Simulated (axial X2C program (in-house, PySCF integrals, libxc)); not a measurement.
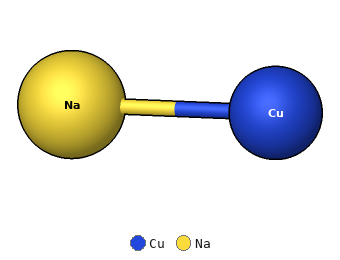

Figure 1. The molecule at the reference distance of 2.566 Å.

## Relativistic diatomic calculation for CuNa

- system: CuNa. The reference is closed-shell CuNa; the roots are vertical excitation energies. The distance is the PBE0 minimum at charge 0.
- method: EOM-EE-CCSD, two-component X2C with atomic mean-field Coulomb and Gaunt terms, Cu dyall-acv3z, Na dyall-acv3z (cores contracted) (axial X2C program (in-house, PySCF integrals, libxc))

### Input file
```
{"zs": [29, 11], "q": 0, "bas": ["dyall-acv3z", "dyall-acv3z"], "r0": 2.67, "eom": "ee", "thr": -1.0, "nmax": 88}
```

The line is the task of a batch: nuclear charges, charge, bases, a first guess of the distance and further settings. This report covers the levels named above. The log is that of the reference distance 2.566 Å.

Launched within a batch (the task file carries these settings):
```bash
python <driver script> task.json out
```

### Output
```
two-component X2C + atomic mean field  HF
basis functions 202  fitting functions 1024  grid points 5082
iter        total energy     max residual
   1      -1814.738639813     1.39e-01
   2      -1814.766599039     2.79e-02
   3      -1814.764214871     3.94e-02
   4      -1814.772901993     1.48e-03
   5      -1814.773118371     1.38e-03
   6      -1814.773167044     1.20e-04
   7      -1814.773168948     6.13e-05
   8      -1814.773169321     2.44e-05
   9      -1814.773169378     5.70e-06
  10      -1814.773169381     1.32e-06
  11      -1814.773169381     4.36e-07
converged
one-electron -2667.30669531  Coulomb 867.86432343  exact exchange -80.59337020  xc functional 0.00000000  nuclear repulsion 65.78625498  atomic mean-field constant -0.52368228
correlated 12  virtual 320  natural virtual 88  E(MP2) -0.573119121  MP2 remainder -0.094994762
iter   CCSD correlation   residual
   1     -0.381358559   2.74e-01
   2     -0.414953761   1.75e-01
   3     -0.420611146   5.19e-02
   4     -0.420511964   2.91e-02
   5     -0.420505606   1.26e-02
   6     -0.420952152   6.93e-03
   7     -0.421005061   3.35e-03
   8     -0.420936859   1.73e-03
   9     -0.420968409   9.92e-04
  10     -0.420975366   6.77e-04
  11     -0.420955482   3.86e-04
  12     -0.420963667   2.17e-04
  13     -0.420966189   1.12e-04
  14     -0.420965096   6.56e-05
  15     -0.420966316   4.01e-05
  16     -0.420966836   2.76e-05
  17     -0.420966679   1.78e-05
  18     -0.420966953   1.11e-05
  19     -0.420966947   6.86e-06
(T) -0.0183932877964158  T1 0.0585  D1 0.1127  max T2 0.083
EOM-EE-CCSD roots
2*Omega      energy/Eh   energy/eV  one-particle weight
    0       0.06748874      1.8365      0.976
    0       0.09191991      2.5013      0.972
    0       0.09193417      2.5017      0.972
    0       0.09561786      2.6019      0.904
    0       0.12062593      3.2824      0.913  not converged
    2       0.06748816      1.8364      0.976
    2       0.09212227      2.5068      0.971
    2       0.12064900      3.2830      0.911  not converged
    2       0.12244949      3.3320      0.910  not converged
    4       0.09231076      2.5119      0.970
    4       0.12083647      3.2881      0.905  not converged
    4       0.12317196      3.3517      0.902  not converged
    6       0.12187691      3.3164      0.904
```

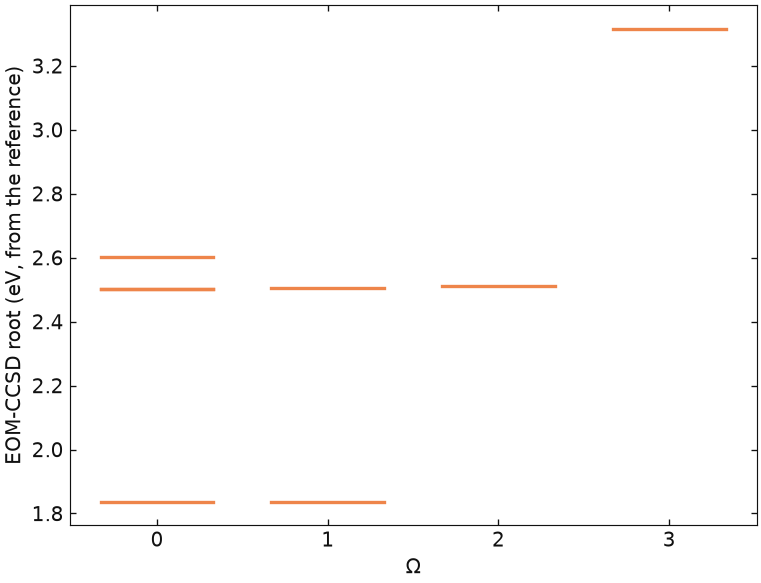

Figure 2. EOM-CCSD roots by Ω at 2.57 Å. The lowest has Ω = 1 and lies at 1.836 eV, with one-particle weight 0.98.

### Summary

```
                                                                                                          quantity                                                                 value
                                                                                                           outcome                                                             converged
                                                                                   HF energy of the reference CuNa                                                   −1814.77317 hartree
                                                                                  MP2 energy of the reference CuNa                                                   −1815.34629 hartree
CCSD energy of the reference CuNa (with the MP2 share of the virtual spinors left out of the coupled-cluster step)                                                   −1815.28913 hartree
                                                                              CCSD(T) energy of the reference CuNa                                                   −1815.30752 hartree
                                          T1 diagnostic (spinor form; for a closed shell √2 times the usual value)                                                                 0.058
                                                                                                          hardware  1 thread of Arm Neoverse N1, 90 GiB of memory available, shared host
                                                                                                         wall time                                                               1.9 min
                                                                                                       peak memory                                                              0.78 GiB
```

### Remarks

To bear in mind: some roots did not converge.
